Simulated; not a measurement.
**Run report: Mg3F2, single-point calculation**

- system: Mg3F2 (P-3m1, 5 atoms in the cell)
- method: DFT PBE, scalar-relativistic, plane waves, PAW, no spin polarisation

The structure was made by swapping elements on the sites of another compound; it need not be a known phase. It belongs to a series of runs on one base structure; here: Ga3Ni2 type (P-3m1, No. 164). Figures and captions count atoms from 1; the log counts them from 0 in places.

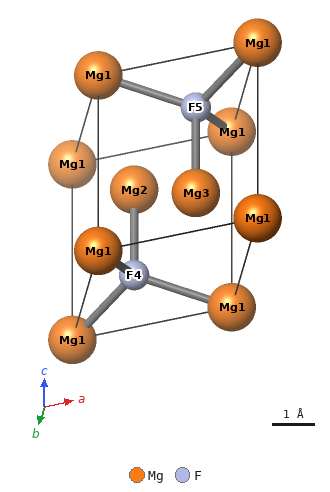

The input geometry (ball-and-stick view of the cell of the calculation, seen at an oblique angle; atoms are numbered from 1 in the order of the input).

## The input
```yaml
crystal:
  lattice:
    - [4.1383947798, 0.0, 0.0]
    - [-2.0691973899, 3.5839550102, 0.0]
    - [0.0, 0.0, 4.9967300534]
  atoms:
    - { symbol: Mg, position: [0.0, 0.0, 0.0] }
    - { symbol: Mg, position: [0.3333333333, 0.6666666667, 0.625] }
    - { symbol: Mg, position: [0.6666666667, 0.3333333333, 0.375] }
    - { symbol: F, position: [0.3333333333, 0.6666666667, 0.138] }
    - { symbol: F, position: [0.6666666667, 0.3333333333, 0.862] }
basis:
  ecutwfc: 420
kpoints:
  mp_grid: { grid: [6, 6, 4] }
hamiltonian:
  xc: pbe
scf:
  occupations: { method: gaussian, width: 0.1 }
  lower_state_search: "off"
output:
  forces: true
  stress: true
  eigenvalues: true
```

Machine: 1 thread of Intel Xeon @ 2.50GHz (Skylake/Cascade Lake), 192 GiB of memory available, shared host.

Launched with:
```bash
dft run input.yaml --threads 1 --pin off --max-ram 2560MiB --backend cpu --events-out ev --progress --plain --runs-dir out
```

## Output
```
Engine: dft, x86_64-unknown-linux-gnu
Pseudopotentials: kind: paw
Pseudopotential: Mg, paw, valence charge 10, recommended cutoff 420 eV (normal), Mg.paw
Pseudopotential: F, paw, valence charge 7, recommended cutoff 420 eV (normal), F.paw
Functional definition: PBE
  parameter kappa = 0.804
  parameter beta = 0.06672455060314922
  exchange = pbe_x(kappa = kappa, mu = beta*pi^2/3)
  correlation = pbe_c(beta = beta)
Crystal: 5 atoms, lattice volume = 74.111 Å³
Basis set: ecut = 420 eV, 1421 PW (Γ), exchange–correlation on 60×60×72 points (8 copies of the dense FFT grid, shifted against one another)
Bands: 27, of which v1, the nominal top of the filled ones, is band 22 counted from 1 (21 counted from 0)
Symmetry: 12 space group operations
Space group: P-3m1 (ITA 164), of the structure as read, at distance tolerance 4.2e-5 Å
k-points: 24 of 144
Non-local potential: Mg, projectors of the file, l = 0: 3, l = 1: 2, l = 2: 1
Non-local potential: F, projectors of the file, l = 0: 2, l = 1: 2, l = 2: 1
PAW form: soft (Blöchl's): semilocal exchange-correlation on the pseudo side does not see the compensation charge
PAW one-centre angular grid: Mg, 110 points (default); XC on 64 Gauss nodes
PAW one-centre angular grid: F, 110 points (default); XC on 64 Gauss nodes
Initial density: superposition of atomic densities (neutral atoms: chi_scale 0, normalization atom), corrected by the library's trained network
Initial wavefunctions: pseudopotential atomic-orbital guess
Functional: x = pbe(κ = 0.804, μ = 0.2195149727645171), c = pbe(β = 0.06672455060314922)
SCF iter   1: F=—  HF=-7388.108926 eV  |F-HF|=—  |Δ(HF+E_count)|=         —  Δρ=3.30e-3  dr2=7.63e-3  ethr=1.77e-3  ⟨swp⟩=6.0  Hψ=2817  notcnv=0
preconditioner: auto → Resta (q_TF=auto, 2.501 Å⁻¹)  ε∞=4.8  [insulator: Δε(μ)=0.221 eV  Ē_g=8.881 eV  σ=0.100 eV  W_gap=0.58  n_scr=20 (ndim 8)  ℏωp=17.3 eV  f_vac=0.000  D(μ)=1.29/eV (n_scr^D=8)  ε∞_Penn≈4.8]
SCF iter   2: F=—  HF=-7388.106803 eV  |F-HF|=—  |Δ(HF+E_count)|=   2.12e-3  Δρ=1.80e-3  dr2=2.11e-3  ethr=1.73e-5  ⟨swp⟩=2.1  Hψ=1014  notcnv=0
SCF iter   3: F=—  HF=-7388.106826 eV  |F-HF|=—  |Δ(HF+E_count)|=   2.27e-5  Δρ=8.46e-4  dr2=6.24e-4  ethr=4.80e-6  ⟨swp⟩=2.0  Hψ=814  notcnv=0
SCF iter   4: F=—  HF=-7388.106745 eV  |F-HF|=—  |Δ(HF+E_count)|=   8.09e-5  Δρ=1.96e-4  dr2=5.00e-5  ethr=1.42e-6  ⟨swp⟩=2.0  Hψ=853  notcnv=0  defer=1
SCF iter   5: F=—  HF=-7388.106725 eV  |F-HF|=—  |Δ(HF+E_count)|=   2.05e-5  Δρ=4.33e-5  dr2=1.42e-6  ethr=1.14e-7  ⟨swp⟩=2.3  Hψ=750  notcnv=0
SCF iter   6: F=-7388.106724 eV  HF=-7388.106724 eV  |F-HF|=2.78e-9  |Δ(HF+E_count)|=   5.80e-7  Δρ=9.40e-6  dr2=5.84e-8  ethr=2.27e-10  ⟨swp⟩=5.3  Hψ=3198  notcnv=0
SCF 1 converged in 6 iterations: F = -7388.106724 eV  dr2 = 5.84e-8
  greatest PAW one-centre occupation: 1.000 electrons in one spin orbital (limit 2), on the Mg atom at site 2 (counted from 0), in its partial waves of l = 0
SCF converged after 6 iterations
Free energy (F): -7388.106724 eV
Harris-Foulkes:  -7388.106724 eV  (|F-HF|=2.78e-9)
Internal energy: -7388.100328 eV  (E = F + TS)
E sigma→0 (E₀):  -7388.103526 eV
Entropy (-TS):   -0.006396 eV (-1.279 meV/atom)
Fermi energy:    7.958085 eV
--- Per-component energies (eV) ---
  E_band       = -1102.628187
  E_kinetic    = 641.675989
  E_local      = -5729.872125  (includes V_loc(G=0)·N_el)
  E_nonlocal   = 435.082281
  E_hartree    = 2043.204750
  E_xc         = -247.042982
  E_vxc        = -317.476406  (∫ρ·V_xc dr)
  E_paw        = -1279.006469  (= ΣΔE_a)
  E_vpaw       = -218.446120  (= ΣTr[D̂ρ^β])
  E_aug_tail   = 0.004042  (compensation charges beyond the density's cutoff)
  E_ewald      = -3252.145815
  E_smearing   = -0.006396  (= −TS)
  E_closure    = 0.000000  (closes the sum)
  Σ components = -7388.106724   (vs F -7388.106724, Δ=0.00e0)
--- Forces (eV/Å), atoms counted from 1 ---
  atom   1  Mg     0.00000000    -0.00000000     0.00000000
  atom   2  Mg     0.00000000     0.00000000     0.44810874
  atom   3  Mg    -0.00000000    -0.00000000    -0.44810874
  atom   4  F     -0.00000000     0.00000000    -0.88640518
  atom   5  F      0.00000000    -0.00000000     0.88640518
  max |Σ_I F_I| component: 1.79e-17 eV/Å
--- Stress (GPa, compression-positive) ---
        7.871144       0.000000       0.000000
        0.000000       7.871144       0.000000
        0.000000       0.000000       7.959804
  P = ⅓ Tr σ = 7.9007 GPa (79.007 kbar)
--- Band table (eV; the first three rows and the last of 24) ---
  k-point 0: bands = ["-69.7505", "-69.0500", "-69.0357", "-36.5170", "-36.5170", "-36.4848", "-35.8250", "-35.8168", "-35.8168", "-35.8052", "-35.7686", "-35.7686", "-17.6406", "-17.1595", "0.2253", "0.4962", "0.4962", "0.7184", "1.2897", "1.2897", "2.4528", "8.4106", "9.4851", "11.5913", "11.5913", "12.3583", "12.3583"]
  k-point 1: bands = ["-69.7505", "-69.0500", "-69.0357", "-36.5170", "-36.5170", "-36.4848", "-35.8249", "-35.8168", "-35.8168", "-35.8056", "-35.7687", "-35.7687", "-17.6319", "-17.1637", "-0.0259", "0.5109", "0.5109", "0.6043", "1.2792", "1.2792", "3.2487", "6.8435", "10.9886", "11.5871", "11.5871", "12.2977", "12.2977"]
  k-point 2: bands = ["-69.7505", "-69.0500", "-69.0357", "-36.5170", "-36.5170", "-36.4848", "-35.8247", "-35.8167", "-35.8167", "-35.8059", "-35.7687", "-35.7687", "-17.6232", "-17.1680", "-0.2377", "0.5263", "0.5263", "0.5460", "1.2678", "1.2678", "4.5925", "5.2167", "11.6064", "11.6064", "12.1254", "12.2051", "12.2051"]
  k-point 23: bands = ["-69.7505", "-69.0428", "-69.0428", "-36.5181", "-36.5181", "-36.4847", "-35.8302", "-35.8302", "-35.8247", "-35.7784", "-35.7784", "-35.7620", "-17.3752", "-17.3752", "-0.3169", "-0.2004", "-0.2004", "1.2524", "1.3330", "1.3330", "6.5286", "7.4446", "7.4446", "8.5135", "10.3432", "10.3432", "14.8981"]
```

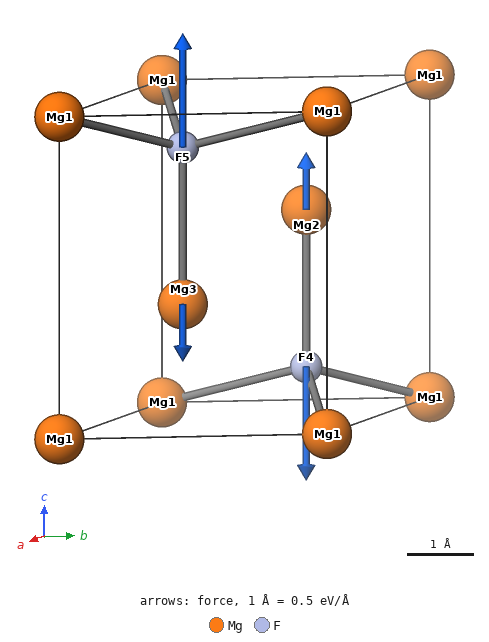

Forces on the atoms as blue arrows (ball-and-stick view of the cell of the calculation, seen slightly off an axis; atoms are numbered from 1 in the order of the input). The largest act on F4, F5 (0.89 eV/Å); Mg2, Mg3 (0.45 eV/Å). The geometry is not a stationary point of this energy.

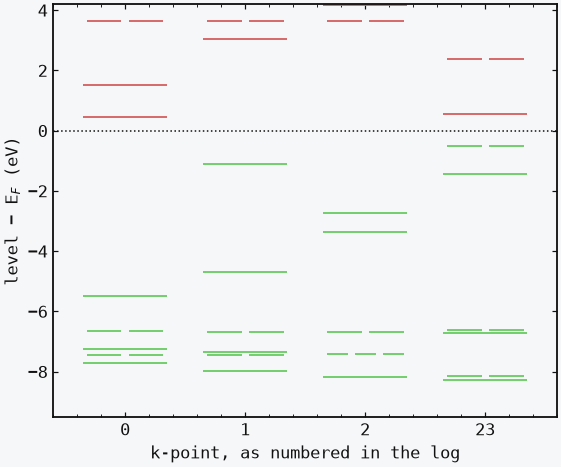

Kohn–Sham levels near the Fermi level (dotted) at the few k-points that the log prints; levels within 0.02 eV of each other stand side by side. The system is metallic on the full mesh.

## Key numbers

```tsv
quantity	value
outcome	converged
space group (tolerance 0.01 Å)	P-3m1 (164)
electrons treated	44
free energy	−7388.1067 eV
Fermi energy	7.958 eV
gap on the k-point mesh	none (metallic)
pressure	7.90 GPa
largest force (length of the vector)	0.886 eV/Å
wall time	4.5 s
peak memory	0.39 GiB
```

The cell is under a pressure of 7.9 GPa at this level, so it is not at its equilibrium volume.
